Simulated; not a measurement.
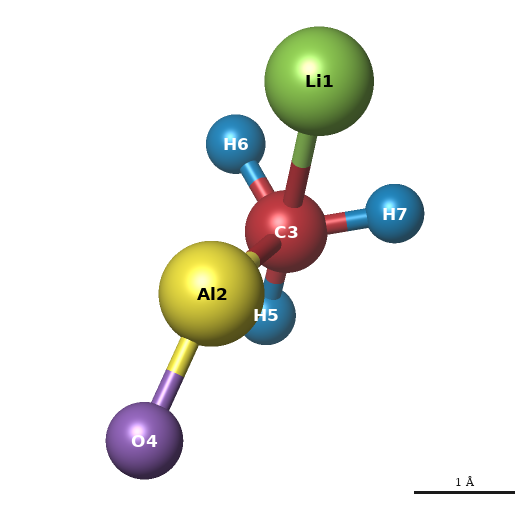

The view is orthographic, and the bar gives the scale. Charge −1, singlet. Computed geometry: PBE0-D4/def2-TZVPD optimisation. No frequency run is at hand to confirm it as a minimum.

Reconstruct the coordinates (Å) as seen: x to the right, y up, z towards the viewer, origin at the mean of the atomic positions.

```xyz
7
CH3AlLiO
Li   0.54   1.66   0.73
Al  -0.54  -0.48   1.32
C    0.21   0.14  -0.59
O   -1.22  -1.97   1.43
H    0.01  -0.70  -1.25
H   -0.30   1.03  -1.02
H    1.30   0.33  -0.62
```

Time and hardware: the PBE0-D4/def2-TZVPD relaxation behind this (7 atoms in its input) needed 69 s of wall time on 2 threads of Intel Xeon 6975P-C. The host was shared with other jobs. The program was a development build.
